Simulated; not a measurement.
# CsH (model cell, started as wurtzite): phonon inputs changed, part 2 of 2

Wanted: the effect of changed and faulty phonon settings on CsH (model cell, started as wurtzite).

DFT PBEsol, scalar-relativistic, plane waves, PAW.

So far. Step 2 (Phonons on a q mesh): Symmetry leaves 2 wavevectors to solve. The lowest mode among them, the acoustic zeros apart, lies at q = (0, -0.5, 0) and is real, 16.0 cm⁻¹.

The structure was built from a prototype and need not be the compound's stable phase.

## 3. Test: Fermi-Dirac smearing 0.025 eV

The change under test: Fermi-Dirac smearing 0.025 eV. Smearing changes how the states near the Fermi level or the gap screen a displacement. Against the base run the input also has no Raman tensors.

File input.yaml:

```yaml
crystal:
  lattice:
    - [5.2227573905, 3.1993e-06, 0.0]
    - [-2.6113814659, 4.5230389783, 0.0]
    - [0.0, 0.0, 6.2302656004]
  atoms:
    - { symbol: Cs, position: [0.3333333333, 0.6666666667, -0.0624688471] }
    - { symbol: Cs, position: [0.6666666667, 0.3333333333, 0.4375311529] }
    - { symbol: H, position: [0.3333333333, 0.6666666667, 0.4374688471] }
    - { symbol: H, position: [0.6666666667, 0.3333333333, 0.9374688471] }
kpoints:
  mp_grid: { grid: [6, 6, 4] }
hamiltonian:
  xc: pbesol
scf:
  occupations: { method: fermi_dirac, width: 0.025 }
output:
  eigenvalues: true
phonons:
  method: dfpt
  dielectric: true
  rigid_motions: translations
  qmesh: [2, 2, 1]
  temperatures: { t_max: 1000, t_step: 50 }
  qpath:
    path:
      - [[0.0, 0.0, 0.0], [0.5, 0.0, 0.0], [0.33333333, 0.33333333, 0.0], [0.0, 0.0, 0.0], [0.0, 0.0, 0.5], [0.5, 0.0, 0.5], [0.33333333, 0.33333333, 0.5], [0.0, 0.0, 0.5]]
      - [[0.5, 0.0, 0.5], [0.5, 0.0, 0.0]]
      - [[0.33333333, 0.33333333, 0.5], [0.33333333, 0.33333333, 0.0]]
    npoints: 10
```

On the command line:

```
dft run input.yaml --threads 4 --pin off --max-ram 7168MiB --backend cpu --events-out ev --progress --plain --runs-dir out
```

Numbers of over 12 decimals in the logs are rounded to 6 here.

What it wrote:

```text
[...]
Crystal: 4 atoms, lattice volume = 147.176 Å³
Basis set: ecut = 420 eV, 2907 PW (Γ), exchange–correlation on 72×72×96 points (8 copies of the dense FFT grid, shifted against one another)
Bands: 14, of which v1, the nominal top of the filled ones, is band 10 counted from 1 (9 counted from 0)
Symmetry: 12 space group operations
k-points: 47 of 144 (irreducible under 2 space group operations, time reversal used)
[...]
SCF iter   1: F=—  HF=-11203.469784 eV  |F-HF|=—  |Δ(HF+E_count)|=         —  Δρ=3.61e-3  dr2=1.79e-2  ethr=1.77e-3  ⟨swp⟩=6.3  Hψ=4255  notcnv=0
[...]
SCF iter   8: F=-11203.467723 eV  HF=-11203.467723 eV  |F-HF|=9.09e-12  |Δ(HF+E_count)|=   1.23e-9  Δρ=9.79e-8  dr2=8.63e-12  ethr=1.00e-12  ⟨swp⟩=7.8  Hψ=4095  notcnv=0
SCF 1 converged in 8 iterations: F = -11203.467723 eV  dr2 = 8.63e-12
[...]
Bands: 11, of which v1, the nominal top of the filled ones, is band 10 counted from 1 (9 counted from 0)
k-points: 36 of 216 (irreducible under 4 space group operations, time reversal used)
[...]
Eigensolver: Dense (36 Hₖ)
SCF iter   1: F=—  HF=-11203.466863 eV  |F-HF|=—  |Δ(HF+E_count)|=         —  Δρ=1.05e-4  dr2=3.24e-6  ethr=1.00e-1
[...]
SCF iter   3: F=-11203.466868 eV  HF=-11203.466868 eV  |F-HF|=5.49e-9  |Δ(HF+E_count)|=   1.57e-6  Δρ=2.26e-6  dr2=4.53e-9  ethr=4.64e-9
SCF 1 converged in 3 iterations: F = -11203.466868 eV  dr2 = 4.53e-9
[...]
NSCF: frozen V_eff on 21 k-points
[...]
SCF converged after 8 iterations
Free energy (F): -11203.467723 eV
[...]
Internal energy: -11203.467723 eV  (E = F + TS)
E sigma→0 (E₀):  -11203.467723 eV
Fermi energy:    3.761074 eV
[...]
--- Band table (eV; the first three rows and the last of 47) ---
  k-point 0: bands = [... 6 lower, -5.4751, -5.2856, 0.8902, 1.4061, 6.5520, 6.7240, 6.7240, 7.5586]
  k-point 1: bands = [... 6 lower, -5.5128, -5.4398, 1.2119, 1.5776, 6.4507, 6.4507, 6.6248, 7.0261]
  k-point 2: bands = [... 6 lower, -5.6029, -5.6029, 1.6736, 1.6736, 6.4931, 6.4931, 6.4931, 6.4931]
  k-point 46: bands = [... 6 lower, -5.5356, -5.3957, 1.9486, 2.0397, 5.3538, 5.7904, 6.7833, 7.0288]
[...]
ASR residual: 5.935e-5 → 0.000e0 eV/Å²; symmetrization residual: 1.249e-5 eV/Å²
  ASR residual per site (eV/Å²): 5.58e-5 5.58e-5 5.94e-5 5.94e-5
[...]
ε∞ (high-frequency dielectric tensor):
        2.727002     0.000000    -0.000000
        0.000000     2.727002     0.000000
       -0.000000     0.000000     2.868962
  ε⁰ (static dielectric tensor: ions relaxed, cell fixed):
        5.191633     0.000000     0.000000
        0.000000     5.191633    -0.000000
        0.000000    -0.000000     7.868017
  ε⁰ − ε∞ (ionic part):
        2.464630     0.000000     0.000000
        0.000000     2.464630    -0.000000
        0.000000    -0.000000     4.999055
[...]
Born effective charges Z* (e; rows j = field, columns β = displacement):
    site 0:
         0.96506    0.00000   -0.00000
         0.00000    0.96506   -0.00000
         0.00000    0.00000    1.12291
    site 1:
         0.96506    0.00000    0.00000
         0.00000    0.96506    0.00000
        -0.00000    0.00000    1.12291
    site 2:
        -0.96506   -0.00000    0.00000
        -0.00000   -0.96506    0.00000
        -0.00000   -0.00000   -1.12291
    site 3:
        -0.96506   -0.00000    0.00000
        -0.00000   -0.96506    0.00000
        -0.00000   -0.00000   -1.12291
  Z* charge neutrality: 1.279e-3 e pre-enforcement
  solved inside a basis spanned on kpoints, on 6×6×6 k-points, its susceptibility summed on 8×8×6: ε∞ is read to err by 6.6e-3, Z* by 1.0e-2 e (field_mesh: kpoints solves on kpoints); Z* is corrected for what the basis lacks
  optical modes at Γ without the LO–TO term, one row a degenerate level:
      ω (cm⁻¹)  modes    IR ((D/Å)²/amu)
         35.77      2             0.0000
         60.64      1             0.0000
        410.60      1            58.1572
        483.41      1             0.0000
        501.04      2             0.0000
        502.57      2            85.9110
  optical modes at Γ + LO–TO along q̂ = [1.0000, 0.0000, 0.0000]:
      ω (cm⁻¹)  modes    IR ((D/Å)²/amu)
         35.77      2             0.0000
         60.64      1             0.0000
        410.60      1            58.1572
        483.41      1             0.0000
        501.04      2             0.0000
        502.57      1            42.9555
        693.43      1            42.9555
  optical modes at Γ + LO–TO along q̂ = [0.0000, 1.0000, 0.0000]:
      ω (cm⁻¹)  modes    IR ((D/Å)²/amu)
         35.77      2             0.0000
         60.64      1             0.0000
        410.60      1            58.1572
        483.41      1             0.0000
        501.04      2             0.0000
        502.57      1            42.9555
        693.43      1            42.9555
  optical modes at Γ + LO–TO along q̂ = [0.0000, 0.0000, 1.0000]:
      ω (cm⁻¹)  modes    IR ((D/Å)²/amu)
         35.77      2             0.0000
         60.64      1             0.0000
        483.41      1             0.0000
        501.04      2             0.0000
        502.57      2            85.9110
        679.97      1            58.1572
--- Phonons (arbitrary-q DFPT): 2 irreducible q on the 2×2×1 mesh ---
[...]
interpolated dispersion: 94 rows × 12 modes
[...]
```

The job ended after 62 s (4 threads of Arm Neoverse V1, shared host; peak memory 0.88 GiB; 3.7 min of CPU time).

This step gave:

- sum-rule residual before enforcement: 5.94e-5 eV/Å²
- miss of the charge sum rule: 0.001279 e
- estimated error of the dielectric tensor: 0.006573
- estimated error of the Born charges: 0.01005 e
- mean static dielectric constant: 6.084

Frequencies (cm⁻¹) solved at each irreducible wavevector; negative means imaginary. Frequencies by wavevector, by row:

```csv
q in reciprocal lattice units,star,mode 1,mode 2,mode 3,mode 4,mode 10,mode 11,mode 12
0 0 0,1,0,0,0,35.8,501,502.6,502.6
0 -0.5 0,3,16,35.8,47.5,48.4,482.6,605.9,618
```

Without the LO-TO term. Patterns of degenerate modes are one choice out of their space. Modes at Γ, with each element's share of the kinetic energy:

```csv
mode,frequency (cm⁻¹),symmetry,Cs %,H %
1,0.0,acoustic,99,1
2,0.0,acoustic,99,1
3,0.0,acoustic,99,1
4,35.8,E2,100,0
5,35.8,E2,100,0
6,60.6,B1,100,0
7,410.6,A1,1,99
8,483.4,B1,0,100
9,501.0,not assigned,0,100
10,501.0,not assigned,0,100
11,502.6,not assigned,1,99
12,502.6,not assigned,1,99
```

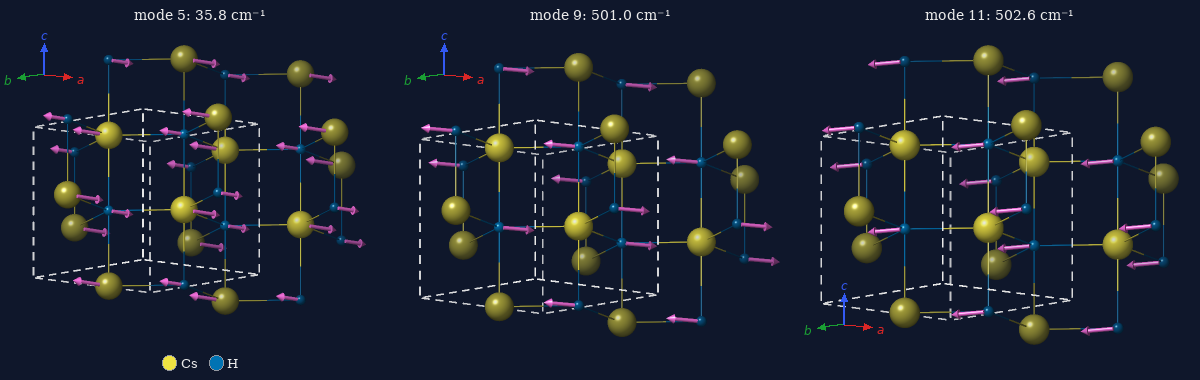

Displacement patterns of modes 5, 9 and 11 at Γ; arrows are exaggerated. 2×1×1 cells are drawn. Some periodic images of atoms are drawn too.

With Fermi-Dirac smearing 0.025 eV the modes on the same q mesh, paired by rank, move by less than 0.1 cm⁻¹. The gap is many times the width, so the smearing changes the occupations by next to nothing.

## 4. Test: SCF threshold 1e-07 eV

The change under test: SCF threshold 1e-07 eV. Left out, the threshold of a response run is 1e-10 eV or tighter, since second derivatives need a tighter ground state than energies do; the typed value is looser. Against the base run the input also has no Raman tensors.

input.yaml, as its differences from that of step 3:

```diff
@@ -15,3 +15,4 @@
 scf:
-  occupations: { method: fermi_dirac, width: 0.025 }
+  occupations: { method: fixed }
+  convergence: { dr2_threshold: 1.0e-07 }
 output:
```

What it wrote:

```text
[...]
Crystal: 4 atoms, lattice volume = 147.176 Å³
Basis set: ecut = 420 eV, 2907 PW (Γ), exchange–correlation on 72×72×96 points (8 copies of the dense FFT grid, shifted against one another)
Bands: 14, of which v1, the nominal top of the filled ones, is band 10 counted from 1 (9 counted from 0)
Symmetry: 12 space group operations
k-points: 47 of 144 (irreducible under 2 space group operations, time reversal used)
[...]
SCF iter   1: F=—  HF=-11203.469777 eV  |F-HF|=—  |Δ(HF+E_count)|=         —  Δρ=3.61e-3  dr2=1.78e-2  ethr=1.77e-3  ⟨swp⟩=4.8  Hψ=3275  notcnv=0  defer=86
[...]
SCF iter   6: F=-11203.467723 eV  HF=-11203.467723 eV  |F-HF|=1.84e-8  |Δ(HF+E_count)|=   9.91e-7  Δρ=2.56e-6  dr2=1.51e-8  ethr=5.00e-10  ⟨swp⟩=13.3  Hψ=6460  notcnv=0
SCF 1 converged in 6 iterations: F = -11203.467723 eV  dr2 = 1.51e-8
[...]
Bands: 11, of which v1, the nominal top of the filled ones, is band 10 counted from 1 (9 counted from 0)
k-points: 36 of 216 (irreducible under 4 space group operations, time reversal used)
[...]
Eigensolver: Dense (36 Hₖ)
SCF iter   1: F=—  HF=-11203.466862 eV  |F-HF|=—  |Δ(HF+E_count)|=         —  Δρ=1.06e-4  dr2=3.29e-6  ethr=1.00e-1
[...]
SCF iter   3: F=-11203.466868 eV  HF=-11203.466868 eV  |F-HF|=8.04e-9  |Δ(HF+E_count)|=   1.59e-6  Δρ=2.46e-6  dr2=4.27e-9  ethr=4.59e-9
SCF 1 converged in 3 iterations: F = -11203.466868 eV  dr2 = 4.27e-9
[...]
SCF converged after 6 iterations
Free energy (F): -11203.467723 eV
[...]
Internal energy: -11203.467723 eV  (E = F + TS)
E sigma→0 (E₀):  -11203.467723 eV
Fermi energy:    2.343264 eV
[...]
--- Band table (eV; the first three rows and the last of 47) ---
  k-point 0: bands = [... 6 lower, -5.4752, -5.2857, 0.8901, 1.4060, 6.5516, 6.7239, 6.7239, 7.5585]
  k-point 1: bands = [... 6 lower, -5.5128, -5.4399, 1.2117, 1.5775, 6.4506, 6.4506, 6.6245, 7.0260]
  k-point 2: bands = [... 6 lower, -5.6030, -5.6030, 1.6735, 1.6735, 6.4930, 6.4930, 6.4930, 6.4930]
  k-point 46: bands = [... 6 lower, -5.5356, -5.3958, 1.9485, 2.0396, 5.3536, 5.7902, 6.7832, 7.0287]
[...]
ASR residual: 1.824e-3 → 0.000e0 eV/Å²; symmetrization residual: 1.249e-5 eV/Å²
  ASR residual per site (eV/Å²): 1.82e-3 1.82e-3 1.52e-3 1.52e-3
[...]
ε∞ (high-frequency dielectric tensor):
        2.727018     0.000000    -0.000000
        0.000000     2.727018     0.000000
       -0.000000     0.000000     2.868972
  ε⁰ (static dielectric tensor: ions relaxed, cell fixed):
        5.191279     0.000000    -0.000000
        0.000000     5.191279     0.000000
       -0.000000     0.000000     7.868219
  ε⁰ − ε∞ (ionic part):
        2.464261     0.000000    -0.000000
        0.000000     2.464261     0.000000
       -0.000000     0.000000     4.999247
[...]
Born effective charges Z* (e; rows j = field, columns β = displacement):
    site 0:
         0.96497    0.00000   -0.00000
         0.00000    0.96497    0.00000
         0.00000   -0.00000    1.12294
    site 1:
         0.96497    0.00000    0.00000
         0.00000    0.96497    0.00000
        -0.00000    0.00000    1.12294
    site 2:
        -0.96497   -0.00000   -0.00000
        -0.00000   -0.96497   -0.00000
        -0.00000   -0.00000   -1.12294
    site 3:
        -0.96497   -0.00000   -0.00000
        -0.00000   -0.96497   -0.00000
        -0.00000   -0.00000   -1.12294
  Z* charge neutrality: 1.774e-3 e pre-enforcement
[...]
optical modes at Γ without the LO–TO term, one row a degenerate level:
      ω (cm⁻¹)  modes    IR ((D/Å)²/amu)
         35.77      2             0.0000
         60.64      1             0.0000
        410.60      1            58.1604
        483.41      1             0.0000
        501.03      2             0.0000
        502.56      2            85.8963
  optical modes at Γ + LO–TO along q̂ = [1.0000, 0.0000, 0.0000]:
      ω (cm⁻¹)  modes    IR ((D/Å)²/amu)
         35.77      2             0.0000
         60.64      1             0.0000
        410.60      1            58.1604
        483.41      1             0.0000
        501.03      2             0.0000
        502.56      1            42.9482
        693.40      1            42.9482
  optical modes at Γ + LO–TO along q̂ = [0.0000, 1.0000, 0.0000]:
      ω (cm⁻¹)  modes    IR ((D/Å)²/amu)
         35.77      2             0.0000
         60.64      1             0.0000
        410.60      1            58.1604
        483.41      1             0.0000
        501.03      2             0.0000
        502.56      1            42.9482
        693.40      1            42.9482
  optical modes at Γ + LO–TO along q̂ = [0.0000, 0.0000, 1.0000]:
      ω (cm⁻¹)  modes    IR ((D/Å)²/amu)
         35.77      2             0.0000
         60.64      1             0.0000
        483.41      1             0.0000
        501.03      2             0.0000
        502.56      2            85.8963
        679.98      1            58.1604
--- Phonons (arbitrary-q DFPT): 2 irreducible q on the 2×2×1 mesh ---
[...]
interpolated dispersion: 94 rows × 12 modes
[...]
```

Run time: 63 s. Hardware: 4 threads; peak memory 0.88 GiB.

Numbers from this step:

- sum-rule residual before enforcement: 0.001824 eV/Å²
- miss of the charge sum rule: 0.001774 e
- estimated error of the dielectric tensor: 0.006570
- estimated error of the Born charges: 0.01994 e

Frequencies (cm⁻¹) solved at each irreducible wavevector; negative means imaginary. Frequencies by wavevector, by row:

```csv
q in reciprocal lattice units,star,mode 1,mode 2,mode 3,mode 4,mode 10,mode 11,mode 12
0 0 0,1,0,0,0,35.8,501,502.6,502.6
0 -0.5 0,3,16,35.8,47.5,48.4,482.6,605.9,618
```

Without the LO-TO term. Patterns of degenerate modes are one choice out of their space. Modes at Γ, with each element's share of the kinetic energy:

(Unchanged from step 3.)

With SCF threshold 1e-07 eV the modes on the same q mesh, paired by rank, move by less than 0.1 cm⁻¹.

## 5. Test: finite displacements in the unit cell alone

The change under test: finite displacements in the unit cell alone. Against the base run the input also has no Raman tensors and a cap on SCF iterations.

input.yaml, the sections that differ from step 4:

```yaml
scf:
  occupations: { method: fixed }
  max_iter: 50
phonons:
  method: fd
  dielectric: true
  rigid_motions: translations
# crystal, kpoints, hamiltonian, output: as in step 4
```

What it wrote:

```text
Error: invalid value for `phonons.supercell`: required by the finite-displacement method on a deck with neither qmesh nor qpoints — the diagonal repeat sets the real-space truncation of the force constants; set supercell: [n1, n2, n3], or qmesh: [n1, n2, n3] to solve the wavevectors of that mesh each in its own smallest supercell, or method: dfpt for the supercell-free response
```

It took 0.01 s on 4 threads; peak memory 0.12 GiB.

The program refused the input before any cycle.

The program's message: “Error: invalid value for `phonons.supercell`: required by the finite-displacement method on a deck with neither qmesh nor qpoints — the diagonal repeat sets the real-space truncation of the force cons …”

The fault put into the input: finite displacements without a supercell.

## 6. What came out

```
highest optical mode at the zone centre (no LO-TO term), base                          : 503 cm⁻¹
lowest optical zone-centre mode, base                                                  : 35.8 cm⁻¹
highest optical mode at the zone centre (no LO-TO term), Fermi-Dirac smearing 0.025 eV : 503 cm⁻¹
lowest optical zone-centre mode, Fermi-Dirac smearing 0.025 eV                         : 35.8 cm⁻¹
highest optical mode at the zone centre (no LO-TO term), SCF threshold 1e-07 eV        : 503 cm⁻¹
lowest optical zone-centre mode, SCF threshold 1e-07 eV                                : 35.8 cm⁻¹
```

With Fermi-Dirac smearing 0.025 eV the modes on the same q mesh, paired by rank, move by less than 0.1 cm⁻¹. The gap is many times the width, so the smearing changes the occupations by next to nothing. With SCF threshold 1e-07 eV the modes on the same q mesh, paired by rank, move by less than 0.1 cm⁻¹. With finite displacements in the unit cell alone the run was refused at the start: finite displacements without a supercell. The q mesh is too sparse to interpolate, so only the solved wavevectors are given. The relaxed cell left the space group of the starting entry, even within 0.1 Å, so it may not be the phase that the entry, or a measurement on it, describes. The program warns that the interpolation holds no quadrupole term, so branches close to Γ can be off in this crystal. Spin-orbit coupling is left out, which can matter for the heavy elements here. The starting cell was built on a prototype and not taken from a measurement, so the phase need not exist. These are harmonic frequencies at zero temperature: anharmonic shifts, linewidths and thermal expansion are left out.

[Logs are printed without paths, hosts, clocks, repeated set-up lines and the standing remarks that a program may print on its own settings, such as how far it seeks lower states.]

[Hosts, paths, dates, database ids (printed as entryN), source tags and the programs' standing remarks are cut or masked in the printed files.]
